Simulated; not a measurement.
**Run report: InNH2F, molecular dynamics (part 1 of 3)**

The run: molecular dynamics of InNH2F, multiplicity 2. Method and program: UKS CAM-B3LYP/def2-mTZVP.

It belongs to a series of runs on one base structure; here: dynamics from the highest image of the converged band. Figures and captions count atoms from 1; the log counts them from 0 in places.

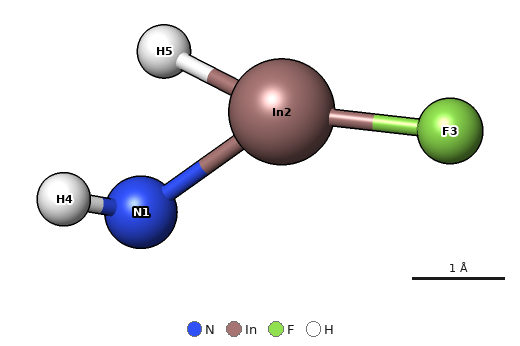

The structure as given in the input (ball-and-stick view, seen at a tilt; atoms are numbered from 1 in the order of the input). Sticks mark near contacts.

### Input
```yaml
crystal:
  periodic: [false, false, false]
  atoms:
    - { symbol: "N", position_ang: [-0.841011, 0.173796, -0.94431] }
    - { symbol: In, position_ang: [0.574044, -0.292876, 0.494833] }
    - { symbol: F, position_ang: [1.805849, -1.727197, 0.988041] }
    - { symbol: H, position_ang: [-1.709758, 0.462328, -0.465697] }
    - { symbol: H, position_ang: [0.170875, 1.383949, -0.072867] }
magnetization:
  spin_polarized: true
  initial_magnetization: 1
basis:
  gaussian: { orbitals: def2-mTZVP }
hamiltonian:
  xc: cam_b3lyp
md:
  timestep: 0.5
  n_steps: 200
  ensemble: nve
  temperature: 100.0
  initial_velocities: maxwell_boltzmann
  seed: 5898
```

Run as:
```bash
dft run input.yaml --threads 2 --pin off --max-ram 3072MiB --backend cpu --events-out ev --progress --plain --runs-dir out
```

### The program's output
```
Engine: dft, x86_64-unknown-linux-gnu
Functional definition: CAM-B3LYP
  parameter alpha = 0.19
  parameter beta = 0.46
  parameter omega = 0.33/bohr
  parameter ac = 0.81
  exchange = (1 - alpha - beta)*b88_x + beta*b88_x_sr(omega) + alpha*exact_x + beta*exact_x_lr(omega)
  correlation = (1 - ac)*vwn5_c + ac*lyp_c
865 factors; integrals over basis functions are off by at most 5.0e-4 eV
266 factors; integrals over basis functions are off by at most 6.0e-7 eV
mean field evaluation 1: about -9399.0878 eV, gradient 5.2e1 eV
mean field evaluation 2: about -9354.0251 eV, gradient 9.7e1 eV
mean field evaluation 4: about -9409.5703 eV, gradient 1.3e1 eV
mean field evaluation 8: about -9410.1614 eV, gradient 4.9e-1 eV
mean field evaluation 16: about -9410.1745 eV, gradient 7.6e-3 eV
mean field -9410.17450569 eV, -345.8175346387 hartree, gradient 3.4e-5 eV, S^2 0.778611; 0 other end points of the search recorded, 0 dependent functions left out
the calculation of the forces begins
reference -9410.17462668 eV, -345.8175390852 hartree; 20, 19 occupied and 60, 61 virtual orbitals, 865 factors
md step     0: t =     0.00 fs  T =   100.0 K  F+E_penalty+E_count = -9410.17450569 eV  E_kin = 0.038778 eV  conserved = -9410.13572769 eV  (39 SCF iters)
these checks for a lower state are left out or cut short: starts, cluster_reference, orbital_swaps, neighbouring_geometries, increment
865 factors; integrals over basis functions are off by at most 5.0e-4 eV
266 factors; integrals over basis functions are off by at most 6.0e-7 eV
mean field evaluation 32: about -9410.1743 eV, gradient 1.7e-5 eV
mean field -9410.17428512 eV, -345.8175265329 hartree, gradient 1.7e-5 eV, S^2 0.778900; 0 other end points of the search recorded, 0 dependent functions left out
the calculation of the forces begins
reference -9410.17440612 eV, -345.8175309795 hartree; 20, 19 occupied and 60, 61 virtual orbitals, 865 factors
md step     1: t =     0.50 fs  T =    99.4 K  F+E_penalty+E_count = -9410.17428512 eV  E_kin = 0.038559 eV  conserved = -9410.13572597 eV  (39 SCF iters)
[... from here on the SCF iterations and repeated set-up lines of each step are left out, up to the last step ...]
md step     2: t =     1.00 fs  T =    97.4 K  F+E_penalty+E_count = -9410.17350041 eV  E_kin = 0.037778 eV  conserved = -9410.13572233 eV  (40 SCF iters)
md step     3: t =     1.50 fs  T =    94.1 K  F+E_penalty+E_count = -9410.17220634 eV  E_kin = 0.036489 eV  conserved = -9410.13571719 eV  (40 SCF iters)
md step     4: t =     2.00 fs  T =    89.7 K  F+E_penalty+E_count = -9410.17048283 eV  E_kin = 0.034772 eV  conserved = -9410.13571087 eV  (40 SCF iters)
md step     5: t =     2.50 fs  T =    84.4 K  F+E_penalty+E_count = -9410.16842915 eV  E_kin = 0.032725 eV  conserved = -9410.13570380 eV  (40 SCF iters)
md step     6: t =     3.00 fs  T =    78.6 K  F+E_penalty+E_count = -9410.16615675 eV  E_kin = 0.030460 eV  conserved = -9410.13569647 eV  (39 SCF iters)
md step     7: t =     3.50 fs  T =    72.4 K  F+E_penalty+E_count = -9410.16378153 eV  E_kin = 0.028092 eV  conserved = -9410.13568934 eV  (40 SCF iters)
md step     8: t =     4.00 fs  T =    66.4 K  F+E_penalty+E_count = -9410.16141666 eV  E_kin = 0.025733 eV  conserved = -9410.13568317 eV  (39 SCF iters)
md step     9: t =     4.50 fs  T =    60.6 K  F+E_penalty+E_count = -9410.15916443 eV  E_kin = 0.023487 eV  conserved = -9410.13567761 eV  (39 SCF iters)
md step    10: t =     5.00 fs  T =    55.3 K  F+E_penalty+E_count = -9410.15711290 eV  E_kin = 0.021440 eV  conserved = -9410.13567324 eV  (39 SCF iters)
md step    11: t =     5.50 fs  T =    50.7 K  F+E_penalty+E_count = -9410.15533083 eV  E_kin = 0.019661 eV  conserved = -9410.13567017 eV  (38 SCF iters)
md step    12: t =     6.00 fs  T =    46.9 K  F+E_penalty+E_count = -9410.15386629 eV  E_kin = 0.018198 eV  conserved = -9410.13566839 eV  (38 SCF iters)
md step    13: t =     6.50 fs  T =    44.0 K  F+E_penalty+E_count = -9410.15274657 eV  E_kin = 0.017079 eV  conserved = -9410.13566784 eV  (38 SCF iters)
md step    14: t =     7.00 fs  T =    42.1 K  F+E_penalty+E_count = -9410.15197944 eV  E_kin = 0.016311 eV  conserved = -9410.13566838 eV  (38 SCF iters)
md step    15: t =     7.50 fs  T =    41.0 K  F+E_penalty+E_count = -9410.15155551 eV  E_kin = 0.015886 eV  conserved = -9410.13566982 eV  (40 SCF iters)
md step    16: t =     8.00 fs  T =    40.7 K  F+E_penalty+E_count = -9410.15145137 eV  E_kin = 0.015779 eV  conserved = -9410.13567193 eV  (40 SCF iters)
md step    17: t =     8.50 fs  T =    41.2 K  F+E_penalty+E_count = -9410.15163361 eV  E_kin = 0.015959 eV  conserved = -9410.13567432 eV  (40 SCF iters)
md step    18: t =     9.00 fs  T =    42.3 K  F+E_penalty+E_count = -9410.15206429 eV  E_kin = 0.016388 eV  conserved = -9410.13567659 eV  (41 SCF iters)
md step    19: t =     9.50 fs  T =    43.9 K  F+E_penalty+E_count = -9410.15270782 eV  E_kin = 0.017030 eV  conserved = -9410.13567817 eV  (41 SCF iters)
md step    20: t =    10.00 fs  T =    46.1 K  F+E_penalty+E_count = -9410.15354026 eV  E_kin = 0.017862 eV  conserved = -9410.13567829 eV  (40 SCF iters)
md step    21: t =    10.50 fs  T =    48.7 K  F+E_penalty+E_count = -9410.15456107 eV  E_kin = 0.018885 eV  conserved = -9410.13567606 eV  (40 SCF iters)
md step    22: t =    11.00 fs  T =    51.9 K  F+E_penalty+E_count = -9410.15580725 eV  E_kin = 0.020137 eV  conserved = -9410.13567042 eV  (39 SCF iters)
md step    23: t =    11.50 fs  T =    56.0 K  F+E_penalty+E_count = -9410.15737013 eV  E_kin = 0.021710 eV  conserved = -9410.13566023 eV  (39 SCF iters)
md step    24: t =    12.00 fs  T =    61.3 K  F+E_penalty+E_count = -9410.15941373 eV  E_kin = 0.023770 eV  conserved = -9410.13564385 eV  (39 SCF iters)
md step    25: t =    12.50 fs  T =    68.5 K  F+E_penalty+E_count = -9410.16219723 eV  E_kin = 0.026577 eV  conserved = -9410.13561993 eV  (38 SCF iters)
md step    26: t =    13.00 fs  T =    78.7 K  F+E_penalty+E_count = -9410.16609953 eV  E_kin = 0.030513 eV  conserved = -9410.13558632 eV  (39 SCF iters)
md step    27: t =    13.50 fs  T =    93.1 K  F+E_penalty+E_count = -9410.17165187 eV  E_kin = 0.036112 eV  conserved = -9410.13554025 eV  (40 SCF iters)
md step    28: t =    14.00 fs  T =   113.7 K  F+E_penalty+E_count = -9410.17958121 eV  E_kin = 0.044103 eV  conserved = -9410.13547783 eV  (40 SCF iters)
md step    29: t =    14.50 fs  T =   143.1 K  F+E_penalty+E_count = -9410.19087181 eV  E_kin = 0.055478 eV  conserved = -9410.13539344 eV  (39 SCF iters)
md step    30: t =    15.00 fs  T =   184.6 K  F+E_penalty+E_count = -9410.20685462 eV  E_kin = 0.071576 eV  conserved = -9410.13527901 eV  (39 SCF iters)
md step    31: t =    15.50 fs  T =   243.0 K  F+E_penalty+E_count = -9410.22933618 eV  E_kin = 0.094213 eV  conserved = -9410.13512334 eV  (40 SCF iters)
md step    32: t =    16.00 fs  T =   324.6 K  F+E_penalty+E_count = -9410.26077989 eV  E_kin = 0.125868 eV  conserved = -9410.13491162 eV  (39 SCF iters)
md step    33: t =    16.50 fs  T =   438.2 K  F+E_penalty+E_count = -9410.30454800 eV  E_kin = 0.169922 eV  conserved = -9410.13462599 eV  (46 SCF iters)
md step    34: t =    17.00 fs  T =   595.6 K  F+E_penalty+E_count = -9410.36519640 eV  E_kin = 0.230946 eV  conserved = -9410.13424994 eV  (46 SCF iters)
md step    35: t =    17.50 fs  T =   812.3 K  F+E_penalty+E_count = -9410.44877052 eV  E_kin = 0.314993 eV  conserved = -9410.13377761 eV  (44 SCF iters)
md step    36: t =    18.00 fs  T =  1108.2 K  F+E_penalty+E_count = -9410.56296971 eV  E_kin = 0.429737 eV  conserved = -9410.13323227 eV  (44 SCF iters)
md step    37: t =    18.50 fs  T =  1506.6 K  F+E_penalty+E_count = -9410.71691246 eV  E_kin = 0.584217 eV  conserved = -9410.13269549 eV  (42 SCF iters)
md step    38: t =    19.00 fs  T =  2031.4 K  F+E_penalty+E_count = -9410.92008129 eV  E_kin = 0.787739 eV  conserved = -9410.13234243 eV  (42 SCF iters)
md step    39: t =    19.50 fs  T =  2701.0 K  F+E_penalty+E_count = -9411.17989153 eV  E_kin = 1.047400 eV  conserved = -9410.13249195 eV  (40 SCF iters)
md step    40: t =    20.00 fs  T =  3516.0 K  F+E_penalty+E_count = -9411.49712159 eV  E_kin = 1.363433 eV  conserved = -9410.13368829 eV  (34 SCF iters)
md step    41: t =    20.50 fs  T =  4438.8 K  F+E_penalty+E_count = -9411.85808368 eV  E_kin = 1.721277 eV  conserved = -9410.13680647 eV  (38 SCF iters)
md step    42: t =    21.00 fs  T =  5362.9 K  F+E_penalty+E_count = -9412.22253069 eV  E_kin = 2.079620 eV  conserved = -9410.14291079 eV  (38 SCF iters)
md step    43: t =    21.50 fs  T =  6082.9 K  F+E_penalty+E_count = -9412.51074735 eV  E_kin = 2.358822 eV  conserved = -9410.15192565 eV  (37 SCF iters)
md step    44: t =    22.00 fs  T =  6324.7 K  F+E_penalty+E_count = -9412.61121582 eV  E_kin = 2.452577 eV  conserved = -9410.15863903 eV  (37 SCF iters)
md step    45: t =    22.50 fs  T =  5964.3 K  F+E_penalty+E_count = -9412.46263204 eV  E_kin = 2.312837 eV  conserved = -9410.14979481 eV  (37 SCF iters)
md step    46: t =    23.00 fs  T =  5412.1 K  F+E_penalty+E_count = -9412.22210839 eV  E_kin = 2.098708 eV  conserved = -9410.12339994 eV  (37 SCF iters)
md step    47: t =    23.50 fs  T =  5479.5 K  F+E_penalty+E_count = -9412.24150106 eV  E_kin = 2.124837 eV  conserved = -9410.11666404 eV  (36 SCF iters)
md step    48: t =    24.00 fs  T =  6342.3 K  F+E_penalty+E_count = -9412.60184706 eV  E_kin = 2.459433 eV  conserved = -9410.14241431 eV  (36 SCF iters)
md step    49: t =    24.50 fs  T =  7247.5 K  F+E_penalty+E_count = -9412.97068316 eV  E_kin = 2.810425 eV  conserved = -9410.16025812 eV  (36 SCF iters)
md step    50: t =    25.00 fs  T =  7538.2 K  F+E_penalty+E_count = -9413.08133097 eV  E_kin = 2.923148 eV  conserved = -9410.15818331 eV  (37 SCF iters)
md step    51: t =    25.50 fs  T =  7170.6 K  F+E_penalty+E_count = -9412.92990567 eV  E_kin = 2.780596 eV  conserved = -9410.14930952 eV  (37 SCF iters)
md step    52: t =    26.00 fs  T =  6404.3 K  F+E_penalty+E_count = -9412.62539166 eV  E_kin = 2.483467 eV  conserved = -9410.14192431 eV  (37 SCF iters)
md step    53: t =    26.50 fs  T =  5494.3 K  F+E_penalty+E_count = -9412.26804368 eV  E_kin = 2.130565 eV  conserved = -9410.13747884 eV  (39 SCF iters)
md step    54: t =    27.00 fs  T =  4603.7 K  F+E_penalty+E_count = -9411.92040479 eV  E_kin = 1.785214 eV  conserved = -9410.13519030 eV  (39 SCF iters)
md step    55: t =    27.50 fs  T =  3818.8 K  F+E_penalty+E_count = -9411.61499742 eV  E_kin = 1.480855 eV  conserved = -9410.13414282 eV  (41 SCF iters)
md step    56: t =    28.00 fs  T =  3179.2 K  F+E_penalty+E_count = -9411.36655427 eV  E_kin = 1.232830 eV  conserved = -9410.13372424 eV  (41 SCF iters)
md step    57: t =    28.50 fs  T =  2700.4 K  F+E_penalty+E_count = -9411.18073560 eV  E_kin = 1.047154 eV  conserved = -9410.13358152 eV  (43 SCF iters)
md step    58: t =    29.00 fs  T =  2387.3 K  F+E_penalty+E_count = -9411.05928388 eV  E_kin = 0.925760 eV  conserved = -9410.13352365 eV  (38 SCF iters)
md step    59: t =    29.50 fs  T =  2242.0 K  F+E_penalty+E_count = -9411.00285057 eV  E_kin = 0.869398 eV  conserved = -9410.13345274 eV  (44 SCF iters)
md step    60: t =    30.00 fs  T =  2267.0 K  F+E_penalty+E_count = -9411.01244569 eV  E_kin = 0.879115 eV  conserved = -9410.13333024 eV  (45 SCF iters)
md step    61: t =    30.50 fs  T =  2467.4 K  F+E_penalty+E_count = -9411.08999274 eV  E_kin = 0.956819 eV  conserved = -9410.13317408 eV  (44 SCF iters)
md step    62: t =    31.00 fs  T =  2849.4 K  F+E_penalty+E_count = -9411.23802438 eV  E_kin = 1.104933 eV  conserved = -9410.13309107 eV  (44 SCF iters)
md step    63: t =    31.50 fs  T =  3416.1 K  F+E_penalty+E_count = -9411.45805570 eV  E_kin = 1.324701 eV  conserved = -9410.13335506 eV  (43 SCF iters)
md step    64: t =    32.00 fs  T =  4156.9 K  F+E_penalty+E_count = -9411.74650879 eV  E_kin = 1.611952 eV  conserved = -9410.13455721 eV  (42 SCF iters)
md step    65: t =    32.50 fs  T =  5024.1 K  F+E_penalty+E_count = -9412.08609895 eV  E_kin = 1.948255 eV  conserved = -9410.13784347 eV  (40 SCF iters)
md step    66: t =    33.00 fs  T =  5891.6 K  F+E_penalty+E_count = -9412.42969880 eV  E_kin = 2.284628 eV  conserved = -9410.14507072 eV  (40 SCF iters)
md step    67: t =    33.50 fs  T =  6494.4 K  F+E_penalty+E_count = -9412.67625106 eV  E_kin = 2.518394 eV  conserved = -9410.15785747 eV  (40 SCF iters)
md step    68: t =    34.00 fs  T =  6410.3 K  F+E_penalty+E_count = -9412.65800121 eV  E_kin = 2.485781 eV  conserved = -9410.17221980 eV  (40 SCF iters)
md step    69: t =    34.50 fs  T =  5299.6 K  F+E_penalty+E_count = -9412.22248873 eV  E_kin = 2.055084 eV  conserved = -9410.16740467 eV  (40 SCF iters)
md step    70: t =    35.00 fs  T =  3629.9 K  F+E_penalty+E_count = -9411.53059721 eV  E_kin = 1.407619 eV  conserved = -9410.12297795 eV  (41 SCF iters)
md step    71: t =    35.50 fs  T =  2910.5 K  F+E_penalty+E_count = -9411.22722406 eV  E_kin = 1.128631 eV  conserved = -9410.09859270 eV  (41 SCF iters)
md step    72: t =    36.00 fs  T =  3828.1 K  F+E_penalty+E_count = -9411.62526565 eV  E_kin = 1.484475 eV  conserved = -9410.14079026 eV  (41 SCF iters)
md step    73: t =    36.50 fs  T =  5163.0 K  F+E_penalty+E_count = -9412.17206126 eV  E_kin = 2.002123 eV  conserved = -9410.16993859 eV  (41 SCF iters)
md step    74: t =    37.00 fs  T =  5737.1 K  F+E_penalty+E_count = -9412.38886329 eV  E_kin = 2.224730 eV  conserved = -9410.16413357 eV  (42 SCF iters)
md step    75: t =    37.50 fs  T =  5475.9 K  F+E_penalty+E_count = -9412.27365121 eV  E_kin = 2.123447 eV  conserved = -9410.15020422 eV  (42 SCF iters)
md step    76: t =    38.00 fs  T =  4768.2 K  F+E_penalty+E_count = -9411.98969097 eV  E_kin = 1.849026 eV  conserved = -9410.14066450 eV  (43 SCF iters)
md step    77: t =    38.50 fs  T =  3941.7 K  F+E_penalty+E_count = -9411.66450758 eV  E_kin = 1.528508 eV  conserved = -9410.13599912 eV  (59 SCF iters)
md step    78: t =    39.00 fs  T =  3170.4 K  F+E_penalty+E_count = -9411.36361096 eV  E_kin = 1.229434 eV  conserved = -9410.13417687 eV  (45 SCF iters)
md step    79: t =    39.50 fs  T =  2525.9 K  F+E_penalty+E_count = -9411.11313461 eV  E_kin = 0.979493 eV  conserved = -9410.13364182 eV  (46 SCF iters)
md step    80: t =    40.00 fs  T =  2029.8 K  F+E_penalty+E_count = -9410.92070345 eV  E_kin = 0.787124 eV  conserved = -9410.13357913 eV  (46 SCF iters)
md step    81: t =    40.50 fs  T =  1684.9 K  F+E_penalty+E_count = -9410.78702661 eV  E_kin = 0.653388 eV  conserved = -9410.13363857 eV  (48 SCF iters)
md step    82: t =    41.00 fs  T =  1488.8 K  F+E_penalty+E_count = -9410.71102939 eV  E_kin = 0.577330 eV  conserved = -9410.13369944 eV  (51 SCF iters)
md step    83: t =    41.50 fs  T =  1438.8 K  F+E_penalty+E_count = -9410.69167230 eV  E_kin = 0.557936 eV  conserved = -9410.13373589 eV  (50 SCF iters)
md step    84: t =    42.00 fs  T =  1533.3 K  F+E_penalty+E_count = -9410.72835161 eV  E_kin = 0.594595 eV  conserved = -9410.13375639 eV  (50 SCF iters)
md step    85: t =    42.50 fs  T =  1771.6 K  F+E_penalty+E_count = -9410.82078115 eV  E_kin = 0.686998 eV  conserved = -9410.13378338 eV  (50 SCF iters)
md step    86: t =    43.00 fs  T =  2152.8 K  F+E_penalty+E_count = -9410.96867251 eV  E_kin = 0.834818 eV  conserved = -9410.13385488 eV  (46 SCF iters)
md step    87: t =    43.50 fs  T =  2674.6 K  F+E_penalty+E_count = -9411.17119436 eV  E_kin = 1.037151 eV  conserved = -9410.13404333 eV  (43 SCF iters)
md step    88: t =    44.00 fs  T =  3330.4 K  F+E_penalty+E_count = -9411.42593795 eV  E_kin = 1.291444 eV  conserved = -9410.13449355 eV  (44 SCF iters)
md step    89: t =    44.50 fs  T =  4103.7 K  F+E_penalty+E_count = -9411.72682871 eV  E_kin = 1.591342 eV  conserved = -9410.13548657 eV  (42 SCF iters)
md step    90: t =    45.00 fs  T =  4957.9 K  F+E_penalty+E_count = -9412.06008563 eV  E_kin = 1.922574 eV  conserved = -9410.13751164 eV  (42 SCF iters)
md step    91: t =    45.50 fs  T =  5818.0 K  F+E_penalty+E_count = -9412.39733315 eV  E_kin = 2.256101 eV  conserved = -9410.14123230 eV  (39 SCF iters)
md step    92: t =    46.00 fs  T =  6549.9 K  F+E_penalty+E_count = -9412.68686833 eV  E_kin = 2.539919 eV  conserved = -9410.14694948 eV  (41 SCF iters)
md step    93: t =    46.50 fs  T =  6960.2 K  F+E_penalty+E_count = -9412.85181605 eV  E_kin = 2.699007 eV  conserved = -9410.15280884 eV  (40 SCF iters)
md step    94: t =    47.00 fs  T =  6881.3 K  F+E_penalty+E_count = -9412.82066929 eV  E_kin = 2.668414 eV  conserved = -9410.15225486 eV  (40 SCF iters)
md step    95: t =    47.50 fs  T =  6392.5 K  F+E_penalty+E_count = -9412.61726688 eV  E_kin = 2.478867 eV  conserved = -9410.13840022 eV  (38 SCF iters)
md step    96: t =    48.00 fs  T =  5959.2 K  F+E_penalty+E_count = -9412.43358597 eV  E_kin = 2.310856 eV  conserved = -9410.12272979 eV  (39 SCF iters)
md step    97: t =    48.50 fs  T =  6028.8 K  F+E_penalty+E_count = -9412.46640143 eV  E_kin = 2.337855 eV  conserved = -9410.12854689 eV  (36 SCF iters)
md step    98: t =    49.00 fs  T =  6440.1 K  F+E_penalty+E_count = -9412.64361114 eV  E_kin = 2.497347 eV  conserved = -9410.14626424 eV  (36 SCF iters)
md step    99: t =    49.50 fs  T =  6653.7 K  F+E_penalty+E_count = -9412.73352829 eV  E_kin = 2.580167 eV  conserved = -9410.15336137 eV  (37 SCF iters)
md step   100: t =    50.00 fs  T =  6384.6 K  F+E_penalty+E_count = -9412.62540540 eV  E_kin = 2.475820 eV  conserved = -9410.14958549 eV  (36 SCF iters)
md step   101: t =    50.50 fs  T =  5709.0 K  F+E_penalty+E_count = -9412.35702980 eV  E_kin = 2.213836 eV  conserved = -9410.14319373 eV  (37 SCF iters)
md step   102: t =    51.00 fs  T =  4830.7 K  F+E_penalty+E_count = -9412.01158392 eV  E_kin = 1.873258 eV  conserved = -9410.13832576 eV  (38 SCF iters)
md step   103: t =    51.50 fs  T =  3921.3 K  F+E_penalty+E_count = -9411.65610840 eV  E_kin = 1.520591 eV  conserved = -9410.13551707 eV  (40 SCF iters)
md step   104: t =    52.00 fs  T =  3084.0 K  F+E_penalty+E_count = -9411.33008994 eV  E_kin = 1.195911 eV  conserved = -9410.13417935 eV  (42 SCF iters)
md step   105: t =    52.50 fs  T =  2368.9 K  F+E_penalty+E_count = -9411.05229576 eV  E_kin = 0.918607 eV  conserved = -9410.13368900 eV  (40 SCF iters)
md step   106: t =    53.00 fs  T =  1794.1 K  F+E_penalty+E_count = -9410.82932756 eV  E_kin = 0.695708 eV  conserved = -9410.13361966 eV  (44 SCF iters)
```

Time and hardware: the CAM-B3LYP/def2-mTZVP dynamics run behind this (5 atoms in its input) took 6.5 min of wall time on 2 threads of AMD EPYC 7R13 (Zen 3), with a peak memory of 0.24 GiB. The host was shared with other jobs. The program was a development build.
